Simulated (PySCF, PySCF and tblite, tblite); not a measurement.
# C₈H₁₁S+: a path driven as a shift of bonds, and NMR exchange

How fast is a shift of bonds in C₈H₁₁S+ (`CSC1=C[C@@H](C2CC2)[CH+]1`), and when do the exchanging lines merge?

Computed with tblite 0.8.0 (tight binding) and PySCF 2.14.0 (DFT, with response routines of our own); each step states its level. Atoms count from 0 throughout.

## 1. The starting structure

20 atoms, charge 1, multiplicity 1; geometry from: force field or distance geometry start.

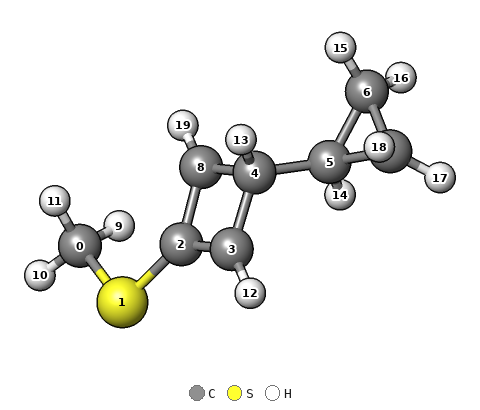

The starting geometry (carbon grey, sulfur yellow, hydrogen white), atoms numbered.

## 2. GFN2-xTB relaxation, start minimum

Job settings and geometry (Å):

```
{"job": {"xc": "GFN2-xTB", "basis": "xTB", "kind": "relax"}, "charge": 1, "multiplicity": 1}
C      3.851300     0.431500     0.158000
S      3.094100    -1.108500     0.705500
C      1.471300    -0.808300     0.290900
C      0.323700    -1.509800     0.413700
C     -0.545400    -0.453800    -0.232400
C     -1.584100     0.144300     0.675300
C     -2.697100     1.032200     0.185400
C     -2.999200    -0.335600     0.729900
C      0.683700     0.316500    -0.350000
H      3.409800     1.285400     0.698400
H      4.913900     0.406300     0.359900
H      3.696700     0.566400    -0.915400
H      0.093200    -2.494100     0.843400
H     -0.951300    -0.731700    -1.221000
H     -1.131000     0.421700     1.632900
H     -2.804600     1.191300    -0.865500
H     -2.967000     1.889100     0.799300
H     -3.483900    -0.418000     1.696400
H     -3.315400    -1.101000     0.027300
H      0.936100     1.286700    -0.738400
```

Started as:

```console
> OMP_NUM_THREADS=1 python ens_run.py task.json out
```

One launch serves the whole session.

The program printed:

```text
step      E/eV     max force
  0    -690.85324    3.177
  1    -691.11737    1.002
  2    -691.14963    0.590
  3    -691.16140    0.281
  4    -691.17069    0.294
  5    -691.18110    0.292
  6    -691.18993    0.265
  7    -691.19976    0.228
  8    -691.20727    0.230
  9    -691.21334    0.211
 10    -691.21827    0.198
 11    -691.22330    0.191
 12    -691.22839    0.186
 13    -691.23369    0.186
 14    -691.24073    0.268
 15    -691.25180    0.312
 16    -691.26832    0.451
 17    -691.28910    0.600
 18    -691.31482    0.450
 19    -691.35026    0.634
 20    -691.39306    0.530
 21    -691.46264    0.578
 22    -691.50899    0.487
 23    -691.54132    0.544
 24    -691.58475    0.571
 25    -691.62902    0.500
 26    -691.69390    0.377
 27    -691.71411    0.433
 28    -691.75571    0.462
 29    -691.77941    0.422
 30    -691.80125    0.313
 31    -691.81488    0.253
 32    -691.82636    0.236
 33    -691.83757    0.236
 34    -691.84942    0.237
 35    -691.86015    0.269
 36    -691.87125    0.231
 37    -691.88298    0.285
 38    -691.89530    0.320
 39    -691.90734    0.311
 40    -691.91876    0.363
 41    -691.93026    0.292
 42    -691.94189    0.331
 43    -691.95367    0.367
 44    -691.96505    0.293
 45    -691.97684    0.327
 46    -691.98935    0.327
 47    -692.00311    0.343
 48    -692.01493    0.339
 49    -692.02460    0.205
 50    -692.03123    0.177
 51    -692.03692    0.211
 52    -692.04139    0.194
 53    -692.04514    0.128
 54    -692.04800    0.113
 55    -692.05082    0.152
 56    -692.05413    0.169
 57    -692.05801    0.164
 58    -692.06202    0.152
 59    -692.06598    0.135
 60    -692.06970    0.156
 61    -692.07371    0.193
 62    -692.07817    0.210
 63    -692.08307    0.195
 64    -692.08848    0.211
 65    -692.09402    0.178
 66    -692.09894    0.142
 67    -692.10289    0.118
 68    -692.10545    0.121
 69    -692.10699    0.112
 70    -692.10809    0.066
 71    -692.10908    0.068
 72    -692.10988    0.052
 73    -692.11049    0.053
 74    -692.11102    0.058
 75    -692.11160    0.055
 76    -692.11220    0.060
 77    -692.11278    0.068
 78    -692.11327    0.064
 79    -692.11368    0.043
 80    -692.11405    0.039
 81    -692.11439    0.041
 82    -692.11472    0.045
 83    -692.11502    0.046
 84    -692.11531    0.045
 85    -692.11566    0.051
 86    -692.11612    0.048
 87    -692.11668    0.059
 88    -692.11723    0.058
 89    -692.11763    0.036
 90    -692.11787    0.032
 91    -692.11807    0.029
 92    -692.11829    0.035
 93    -692.11851    0.034
 94    -692.11870    0.026
 95    -692.11884    0.029
 96    -692.11896    0.027
 97    -692.11910    0.028
 98    -692.11924    0.024
 99    -692.11935    0.021
100    -692.11944    0.025
101    -692.11954    0.029
102    -692.11967    0.030
103    -692.11983    0.029
104    -692.12002    0.027
105    -692.12024    0.030
106    -692.12046    0.037
107    -692.12069    0.041
108    -692.12095    0.045
109    -692.12132    0.051
110    -692.12186    0.072
111    -692.12272    0.094
112    -692.12363    0.119
113    -692.12477    0.079
114    -692.12548    0.064
115    -692.12591    0.041
116    -692.12612    0.045
117    -692.12643    0.037
118    -692.12664    0.027
119    -692.12681    0.025
120    -692.12695    0.021
121    -692.12704    0.029
122    -692.12712    0.020
123    -692.12719    0.022
124    -692.12726    0.016
125    -692.12730    0.015
126    -692.12735    0.016
127    -692.12740    0.015
128    -692.12744    0.015
129    -692.12747    0.012
130    -692.12750    0.015
131    -692.12753    0.018
132    -692.12756    0.017
133    -692.12760    0.017
134    -692.12765    0.017
135    -692.12769    0.014
136    -692.12776    0.021
137    -692.12783    0.019
138    -692.12791    0.019
139    -692.12797    0.017
140    -692.12804    0.016
141    -692.12811    0.018
142    -692.12819    0.016
143    -692.12825    0.017
144    -692.12830    0.016
145    -692.12834    0.014
146    -692.12838    0.017
147    -692.12841    0.014
148    -692.12843    0.010
149    -692.12845    0.009
150    -692.12845    0.006
151    -692.12846    0.007
152    -692.12847    0.005
153    -692.12847    0.005
154    -692.12848    0.005
155    -692.12848    0.005
156    -692.12849    0.004
157    -692.12849    0.004
158    -692.12849    0.004
159    -692.12849    0.003
160    -692.12850    0.003
```

The energy fell by 1.275 eV, and the atoms moved 0.75 Å (root mean square).

## 3. Relaxed scan, to the middle

Job settings and geometry (Å):

```
{"job": {"xc": "GFN2-xTB", "basis": "xTB", "coordinate": [["d", [15, 6], 1], ["d", [15, 8], -1]], "kind": "drive"}, "charge": 1, "multiplicity": 1}
C      3.967942     0.320093    -0.343907
S      3.187389    -1.261062     0.096742
C      1.623331    -0.784993     0.340076
C      0.386223    -1.214717     0.876296
C     -0.552001    -0.313429     0.119149
C     -1.812840     0.145633     0.759667
C     -2.781500     0.962068    -0.057621
C     -3.116491    -0.447627     0.288877
C      0.758676     0.327462     0.498452
H      4.122244     0.913244     0.552389
H      4.928468     0.077617    -0.789625
H      3.348164     0.849981    -1.059897
H      0.189772    -1.760617     1.780347
H     -0.662674    -0.544933    -0.936307
H     -1.723204     0.381840     1.812268
H     -2.514071     1.191029    -1.077489
H     -3.308317     1.758998     0.441640
H     -3.876495    -0.633281     1.030261
H     -3.079957    -1.191988    -0.491197
H      0.910193     1.235360     1.053064
```

The program printed:

```text
point  coordinate     E/eV
  0     -2.494     -692.12043
  1     -2.328     -692.11175
  2     -2.162     -692.09590
  3     -1.998     -692.07505
  4     -1.834     -692.04999
  5     -1.674     -692.01415
  6     -1.511     -691.97500
  7     -1.355     -691.90742
  8     -1.201     -691.81578
  9     -1.053     -691.67353
 10     -0.907     -691.47764
 11     -0.764     -691.22369
 12     -0.622     -690.90509
 13     -0.479     -690.51647
 14     -0.289     -690.06106
 15     -0.086     -689.63415
```

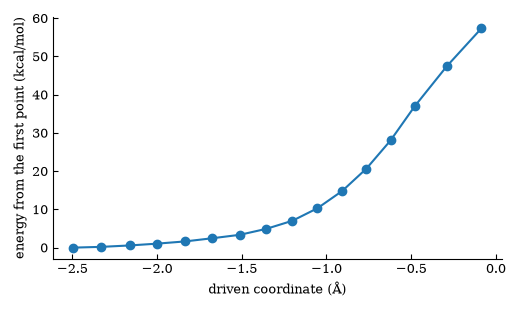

Energy along the scan.

## 4. Relaxed scan, from the middle, back

Job settings and geometry (Å):

```
{"job": {"xc": "GFN2-xTB", "basis": "xTB", "coordinate": [["d", [15, 6], 1], ["d", [15, 8], -1]], "kind": "drive"}, "charge": 1, "multiplicity": 1}
C      3.326441     0.662776    -0.653472
S      3.083278    -0.927673     0.191881
C      1.462562    -0.791928     0.604089
C      0.535732    -1.421537     1.419817
C     -0.688866    -0.928360     0.680425
C     -1.974383    -0.193799     0.974808
C     -1.917763     1.009719     0.061317
C     -2.845040    -0.093277    -0.252733
C      0.333288     0.142087     0.429440
H      3.330795     1.467465     0.075206
H      4.292764     0.609356    -1.145916
H      2.542593     0.805934    -1.391024
H      0.637984    -1.841561     2.401464
H     -0.836025    -1.560759    -0.197831
H     -2.371346    -0.140762     1.976287
H     -0.631392     0.868457    -0.379599
H     -2.220607     2.019986     0.269077
H     -3.899437     0.115447    -0.134471
H     -2.647418    -0.765094    -1.074753
H      0.398880     1.012601     1.072098
```

The program printed:

```text
point  coordinate     E/eV
  0     -0.361     -690.24612
  1     -0.504     -690.61867
  2     -0.639     -690.94944
  3     -0.765     -691.21790
  4     -0.878     -691.58471
  5     -1.006     -691.79602
  6     -1.138     -691.90216
  7     -1.273     -691.97951
```

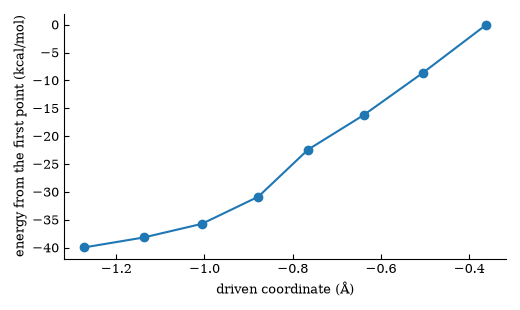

Energy along the scan.

## 5. Relaxed scan, from the middle, on

job is that of step 4.

The program printed:

```text
point  coordinate     E/eV
  0      0.012     -689.48249
  1      0.214     -689.28608
  2      0.406     -689.20548
  3      0.597     -689.22435
  4      0.847     -690.10761
  5      0.973     -692.04705
  6      1.097     -692.14992
  7      1.216     -692.12767
```

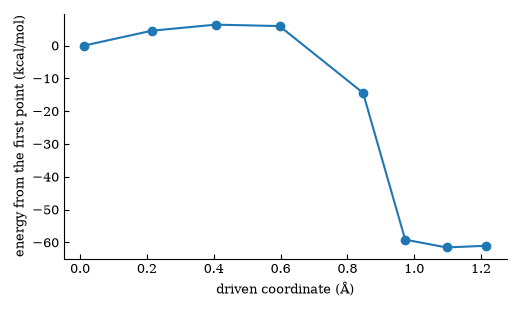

Energy along the scan.

## 6. Nudged elastic band, leg 1

Job settings and geometry (Å):

```
{"job": {"xc": "GFN2-xTB", "basis": "xTB", "kind": "neb"}, "charge": 1, "multiplicity": 1}
C      3.652050     0.231536    -0.850320
S      3.242611    -0.482859     0.770184
C      1.591343    -0.446389     0.727915
C      0.437326    -0.587960     1.531521
C     -0.563826    -0.967839     0.467361
C     -1.999429    -0.599934     0.641666
C     -2.393212     0.792016     1.046713
C     -2.676018     0.319092    -0.341479
C      0.452561     0.053182     0.040637
H      3.551128     1.311991    -0.809128
H      4.687619    -0.028899    -1.050201
H      3.007658    -0.191591    -1.614044
H      0.238173    -0.231971     2.524779
H     -0.422716    -1.958967     0.045411
H     -2.590870    -1.419638     1.028385
H     -1.614645     1.526451     1.194063
H     -3.219898     0.905638     1.729131
H     -3.695172     0.097118    -0.612791
H     -2.092755     0.714657    -1.158235
H      0.289104     1.030206    -0.375027
```

The program printed:

```text
image   E - E0 / eV
  0       0.0000
  1       0.0666
  2       0.1164
  3      15.5122
  4       1.9559
  5      -0.0356
  6      -0.0912
```

The run did not converge, so its numbers are no properties of the molecule.

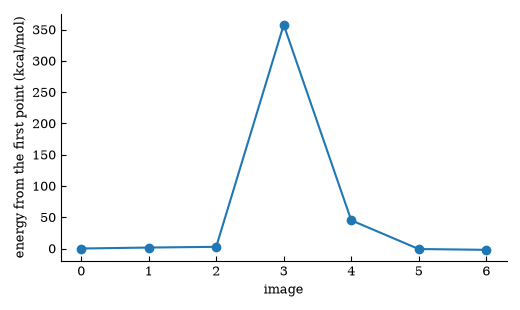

Energy along the band.

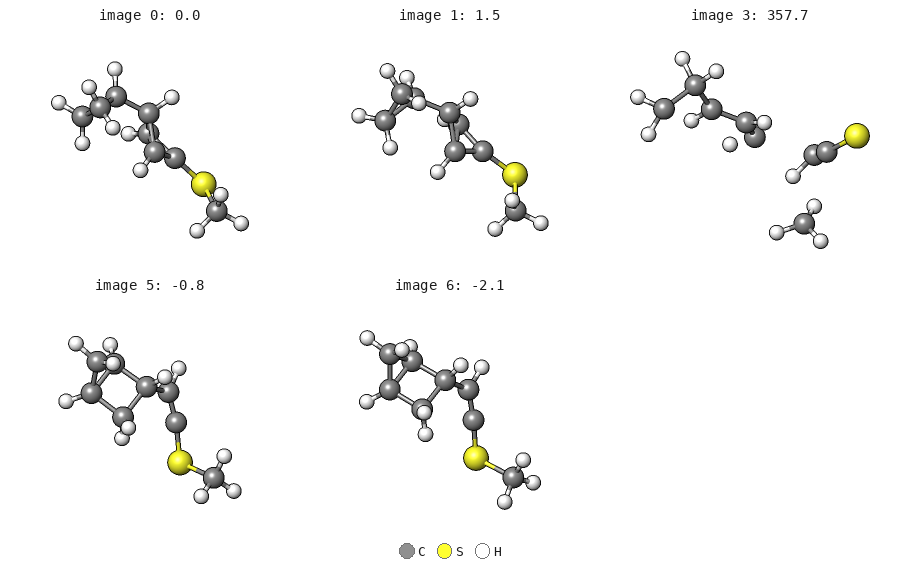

Images along the band, with energies in kcal/mol.

## 7. Saddle search, leg 1

Job settings and geometry (Å):

```
{"job": {"xc": "GFN2-xTB", "basis": "xTB", "kind": "saddle"}, "charge": 1, "multiplicity": 1}
C      3.274352     0.719416    -0.846944
S      3.051670    -0.918999    -0.097976
C      1.415843    -0.806237     0.353110
C      0.564272    -1.481837     1.179806
C     -0.678976    -0.909081     0.506121
C     -1.951663    -0.126212     0.769848
C     -1.917614     0.983797    -0.233832
C     -2.860006    -0.102833    -0.445680
C      0.294206     0.169646     0.078612
H      3.250883     1.484841    -0.077583
H      4.248180     0.707626    -1.326067
H      2.497734     0.886209    -1.587931
H      0.709958    -2.120105     2.027101
H     -0.884095    -1.591029    -0.325743
H     -2.315033     0.036976     1.773832
H     -0.397761     0.718688    -0.777085
H     -2.065724     2.045651    -0.194906
H     -3.909134     0.158046    -0.348926
H     -2.706746    -0.848325    -1.213287
H      0.379653     0.993761     0.787532
```

The program printed:

```text
step      E/eV     max force
  0    -689.20548   0.2710
  1    -689.20501   0.0463
  2    -689.20606   0.0493
  3    -689.20628   0.0122
  4    -689.20607   0.0372
  5    -689.20630   0.0064
  6    -689.20631   0.0000
lowest wavenumbers (cm-1): -1021.4 75.1 111.6 114.9 145.5 234.9
```

Point group C1; 1 imaginary mode, 1021i cm⁻¹, carried by H15, C6. It was not shown to link both ends.

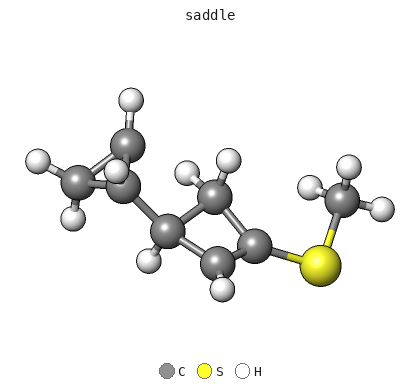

The saddle point.

## 8. Shieldings, start: BHandHLYP/pcSseg-1

Job settings and geometry (Å):

```
{"job": {"kind": "nmr", "xc": "BHandHLYP", "basis": "pcSseg-1", "pop": false}, "charge": 1, "multiplicity": 1}
C      3.652050     0.231536    -0.850320
S      3.242611    -0.482859     0.770184
C      1.591343    -0.446389     0.727915
C      0.437326    -0.587960     1.531521
C     -0.563826    -0.967839     0.467361
C     -1.999429    -0.599934     0.641666
C     -2.393212     0.792016     1.046713
C     -2.676018     0.319092    -0.341479
C      0.452561     0.053182     0.040637
H      3.551128     1.311991    -0.809128
H      4.687619    -0.028899    -1.050201
H      3.007658    -0.191591    -1.614044
H      0.238173    -0.231971     2.524779
H     -0.422716    -1.958967     0.045411
H     -2.590870    -1.419638     1.028385
H     -1.614645     1.526451     1.194063
H     -3.219898     0.905638     1.729131
H     -3.695172     0.097118    -0.612791
H     -2.092755     0.714657    -1.158235
H      0.289104     1.030206    -0.375027
```

The program printed:

```text
coarse grid: 17136 points
cycle   1  E = -708.9070522622  dE =  2.328e+00  |g| = 4.221e-01  |ddm| = 4.086e+00
cycle   2  E = -708.9319982315  dE = -2.495e-02  |g| = 3.641e-01  |ddm| = 1.046e+00
cycle   3  E = -708.9656236165  dE = -3.363e-02  |g| = 8.692e-02  |ddm| = 4.824e-01
cycle   4  E = -708.9674243392  dE = -1.801e-03  |g| = 2.993e-02  |ddm| = 1.172e-01
cycle   5  E = -708.9676354657  dE = -2.111e-04  |g| = 5.073e-03  |ddm| = 3.444e-02
cycle   6  E = -708.9676415496  dE = -6.084e-06  |g| = 1.868e-03  |ddm| = 6.022e-03
final grid: 160504 points
cycle   7  E = -709.0161547325  dE = -2.722e-05  |g| = 3.989e-03  |ddm| = 1.922e-02
cycle   8  E = -709.0161560220  dE = -1.290e-06  |g| = 3.404e-03  |ddm| = 6.377e-03
cycle   9  E = -709.0161588194  dE = -2.797e-06  |g| = 3.406e-04  |ddm| = 2.793e-03
cycle  10  E = -709.0161588414  dE = -2.203e-08  |g| = 1.752e-04  |ddm| = 5.359e-04
cycle  11  E = -709.0161588487  dE = -7.229e-09  |g| = 4.946e-05  |ddm| = 2.216e-04
cycle  12  E = -709.0161588493  dE = -6.339e-10  |g| = 7.203e-06  |ddm| = 5.926e-05
converged SCF energy = -709.0161588493

GIAO shielding tensors (ppm)
atom      isotropic    diamagn.    paramagn.     s11        s22        s33       span
  0 C      161.119     251.122     -90.003    141.482    152.873    189.003     47.521
  1 S      379.840    1054.905    -675.064    133.484    492.569    513.468    379.984
  2 C      -40.084     271.520    -311.604   -165.135    -90.828    135.711    300.845
  3 C      103.856     259.647    -155.791     21.850     97.592    192.127    170.277
  4 C      128.797     249.077    -120.280     84.703    132.675    169.014     84.311
  5 C      178.034     249.889     -71.855    143.622    163.802    226.679     83.057
  6 C      184.177     255.386     -71.208    156.106    179.583    216.843     60.737
  7 C      178.452     252.488     -74.035    147.543    173.956    213.858     66.315
  8 C      107.710     252.930    -145.219     21.025     98.571    203.536    182.511
  9 H       28.586      29.413      -0.827     23.859     26.498     35.399     11.540
 10 H       28.693      25.588       3.105     23.709     25.332     37.038     13.329
 11 H       28.978      31.196      -2.218     23.960     28.248     34.726     10.765
 12 H       26.909      32.808      -5.899     21.979     26.357     32.391     10.412
 13 H       27.716      31.002      -3.285     20.840     25.881     36.428     15.587
 14 H       30.279      29.682       0.597     22.778     27.176     40.883     18.105
 15 H       32.203      33.105      -0.902     26.222     31.411     38.976     12.754
 16 H       30.832      29.140       1.692     24.745     25.453     42.299     17.553
 17 H       30.532      28.939       1.593     24.320     25.510     41.766     17.445
 18 H       31.308      31.932      -0.624     24.693     29.761     39.469     14.776
 19 H       27.628      33.147      -5.520     21.600     28.048     33.234     11.634
```

It took 42 s on 1 thread of Intel Xeon Platinum 8488C, shared host; peak memory 1 GiB.

In short: HOMO -13.20 eV, LUMO -5.53 eV.

## 9. Shieldings, saddle of leg 1: BHandHLYP/pcSseg-1

Job settings and geometry (Å):

```
{"job": {"kind": "nmr", "xc": "BHandHLYP", "basis": "pcSseg-1", "pop": false}, "charge": 1, "multiplicity": 1}
C      3.306469     0.743034    -0.785359
S      3.050437    -0.935023    -0.140954
C      1.405678    -0.827540     0.293534
C      0.566738    -1.486089     1.143110
C     -0.684540    -0.906585     0.492621
C     -1.935399    -0.096587     0.782962
C     -1.936494     0.961063    -0.273711
C     -2.906213    -0.114536    -0.384920
C      0.287364     0.149230     0.001102
H      3.252890     1.462156     0.026376
H      4.299179     0.758417    -1.224099
H      2.561024     0.956191    -1.546053
H      0.725989    -2.135940     1.979540
H     -0.929709    -1.603587    -0.316014
H     -2.240083     0.123484     1.796569
H     -0.397506     0.658150    -0.867821
H     -2.061759     2.026103    -0.289324
H     -3.944070     0.178653    -0.254021
H     -2.810284    -0.903996    -1.116913
H      0.390289     0.993402     0.683375
```

The program printed:

```text
coarse grid: 17136 points
cycle   1  E = -708.7495665690  dE =  2.270e+00  |g| = 4.162e-01  |ddm| = 4.134e+00
cycle   2  E = -708.6776502631  dE =  7.192e-02  |g| = 6.673e-01  |ddm| = 1.450e+00
cycle   3  E = -708.8049152770  dE = -1.273e-01  |g| = 1.591e-01  |ddm| = 1.048e+00
cycle   4  E = -708.8110238320  dE = -6.109e-03  |g| = 7.287e-02  |ddm| = 2.605e-01
cycle   5  E = -708.8124173801  dE = -1.394e-03  |g| = 2.244e-02  |ddm| = 9.850e-02
cycle   6  E = -708.8125583077  dE = -1.409e-04  |g| = 8.205e-03  |ddm| = 2.697e-02
cycle   7  E = -708.8125853980  dE = -2.709e-05  |g| = 3.898e-03  |ddm| = 1.907e-02
cycle   8  E = -708.8125936308  dE = -8.233e-06  |g| = 1.825e-03  |ddm| = 1.047e-02
final grid: 160504 points
cycle   9  E = -708.8617962773  dE = -2.760e-05  |g| = 3.739e-03  |ddm| = 2.352e-02
cycle  10  E = -708.8617951952  dE =  1.082e-06  |g| = 4.569e-03  |ddm| = 1.005e-02
cycle  11  E = -708.8618005262  dE = -5.331e-06  |g| = 7.768e-04  |ddm| = 5.876e-03
cycle  12  E = -708.8618007342  dE = -2.080e-07  |g| = 3.851e-04  |ddm| = 1.431e-03
cycle  13  E = -708.8618008026  dE = -6.841e-08  |g| = 1.485e-04  |ddm| = 8.510e-04
cycle  14  E = -708.8618008171  dE = -1.447e-08  |g| = 9.758e-05  |ddm| = 4.566e-04
cycle  15  E = -708.8618008235  dE = -6.430e-09  |g| = 3.913e-05  |ddm| = 3.730e-04
cycle  16  E = -708.8618008243  dE = -8.165e-10  |g| = 1.075e-05  |ddm| = 1.495e-04
converged SCF energy = -708.8618008243

GIAO shielding tensors (ppm)
atom      isotropic    diamagn.    paramagn.     s11        s22        s33       span
  0 C      162.040     250.996     -88.955    140.147    161.194    184.781     44.633
  1 S      430.950    1053.633    -622.683    205.617    456.768    630.466    424.849
  2 C       -9.782     263.368    -273.151   -113.868     -4.764     89.286    203.154
  3 C       27.237     255.838    -228.600    -87.757     25.111    144.357    232.114
  4 C       89.513     252.017    -162.504     -5.234    107.335    166.437    171.672
  5 C      114.427     253.963    -139.536      9.939    135.916    197.428    187.489
  6 C     -189.871     254.206    -444.077   -595.967   -186.318    212.671    808.638
  7 C      133.229     259.770    -126.541     97.165    118.026    184.495     87.329
  8 C       81.876     254.707    -172.831      9.656     95.466    140.507    130.851
  9 H       29.142      29.929      -0.787     24.397     27.062     35.967     11.570
 10 H       29.237      26.246       2.991     24.536     25.911     37.265     12.729
 11 H       30.096      31.465      -1.369     26.115     28.842     35.333      9.218
 12 H       24.508      32.156      -7.649     18.895     25.749     28.879      9.984
 13 H       24.611      33.075      -8.464     18.234     24.465     31.135     12.901
 14 H       27.514      30.815      -3.301     25.006     25.609     31.926      6.919
 15 H       27.954      31.223      -3.268     19.306     31.268     33.289     13.984
 16 H       14.408      30.020     -15.612     -7.683     24.109     26.798     34.481
 17 H       29.175      27.487       1.688     24.341     24.901     38.282     13.940
 18 H       25.805      30.379      -4.574     22.706     25.402     29.306      6.600
 19 H       25.119      34.373      -9.253     18.301     25.883     31.174     12.873
```

Wall time 54 s (1 thread of Intel Xeon Platinum 8488C, shared host); peak memory 1 GiB.

In short: HOMO -11.09 eV, LUMO -7.77 eV.

The fields below are evaluated on a grid from the run's orbitals.

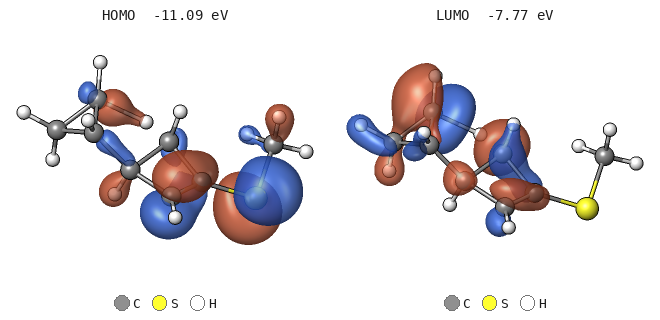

BHandHLYP/pcSseg-1 orbitals near the gap, drawn at the value that encloses 70 % of each; the two colours are the two signs.

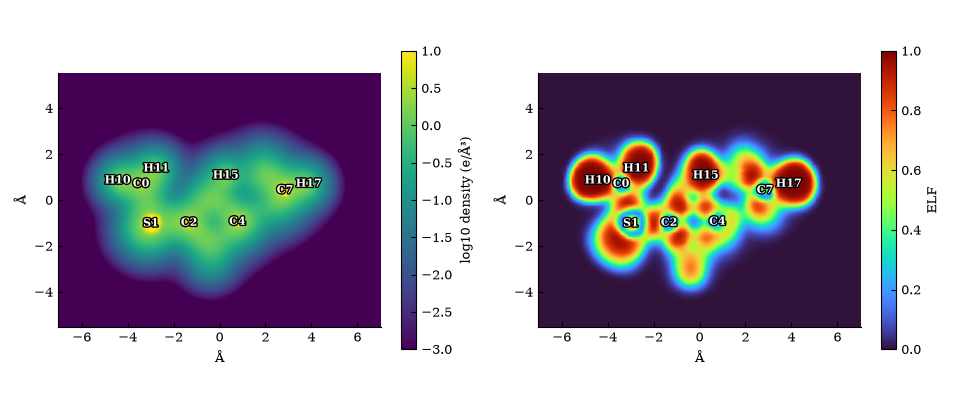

Density (left) and ELF (right) in a plane through or near 9 of the atoms.

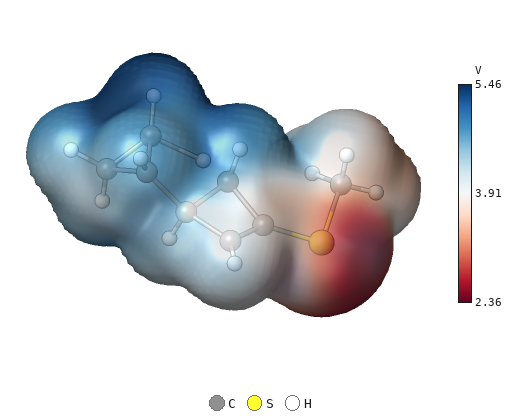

Electrostatic potential on the surface of density 0.002 e/bohr³; red is low, blue high. It runs from 2.36 V near S1 to 5.46 V near H16.

[end of part 1 of 2]
